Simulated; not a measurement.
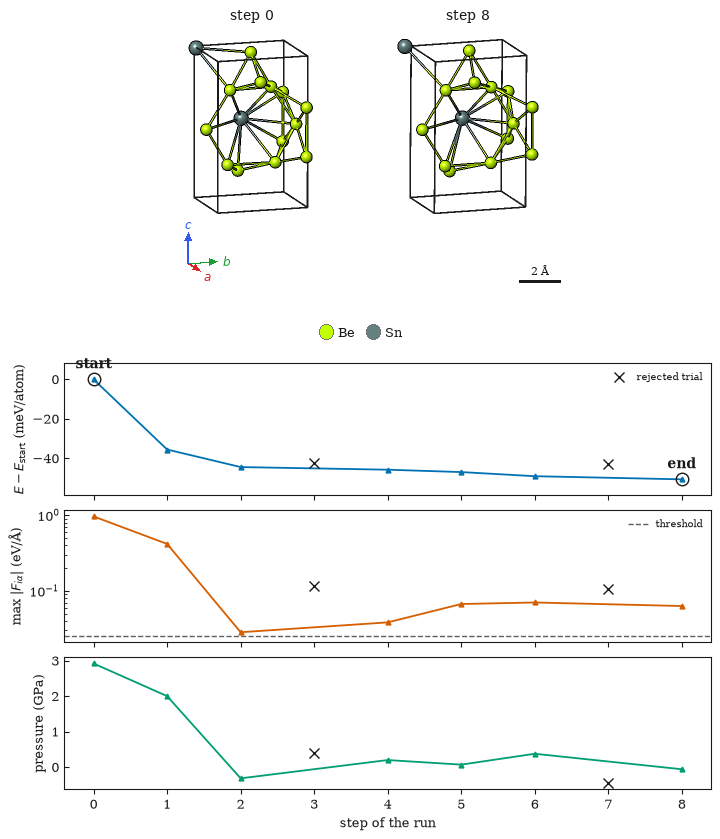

First and last geometry of a relaxation of crystalline Be₅Sn (a generated structure, set up in P1) (coarse preliminary run), with the history of the run. Style: ball-and-stick. Shown: the cell of the calculation, slightly off an axis.

All numbers below come from DFT PBE, scalar-relativistic, plane waves, PAW. Set-up: plane-wave cutoff 420 eV; k-point mesh 6 × 6 × 4; occupations gaussian; smearing width 0.2 eV; no spin polarisation; cell and atoms relaxed; force threshold 0.025 eV/Å; at most 60 steps.

Read the history and describe the run.

The run was cut off at its time limit before the relaxation converged, so the last structure is only a point on the way. A Sn atom moves most relative to the cell: 0.43 Å roughly along [−1 −3 0]. Largest moves by element: Sn 0.43 Å, Be 0.40 Å. The volume changes by +3.3 %, with a 3.604 → 3.666 Å (+1.7 %), b 4.732 → 4.807 Å (+1.6 %), c 7.780 → 7.776 Å (−0.1 %), α 90.8° → 90.0°, γ 89.5° → 89.4°. Near-neighbour distances that change, for instance: Be–Sn 2.844 → 3.326 Å, Be–Be 2.731 → 2.283 Å, Be–Be 2.710 → 2.287 Å, Be–Sn 3.130 → 2.763 Å. Bond angles that change, for instance: Be–Be–Sn 119.4° → 107.7°, Be–Be–Be 105.1° → 116.1°, Be–Be–Be 74.5° → 63.9°. The space group stays P1 (No. 1). Over 6 accepted moves (8 points after the start) the energy falls by 50.6 meV per atom. The largest force component goes from 0.96 to 0.063 eV/Å. Pressure: 2.92 GPa at the start and −0.06 GPa at the end. The line search rejected the trial steps at points 3, 7 of the run, counted from 0.

Cost: the PBE cell relaxation behind this (12 atoms in its input) was stopped at its time limit after 6.9 min of wall time on one thread of Arm Neoverse V1, with a peak memory of 0.55 GiB. Command: `dft run input.yaml --threads 1 --pin off --max-ram 2048MiB --backend cpu --events-out ev --progress --plain --runs-dir out`. The host was shared, so the time is rough. The program was a development build.
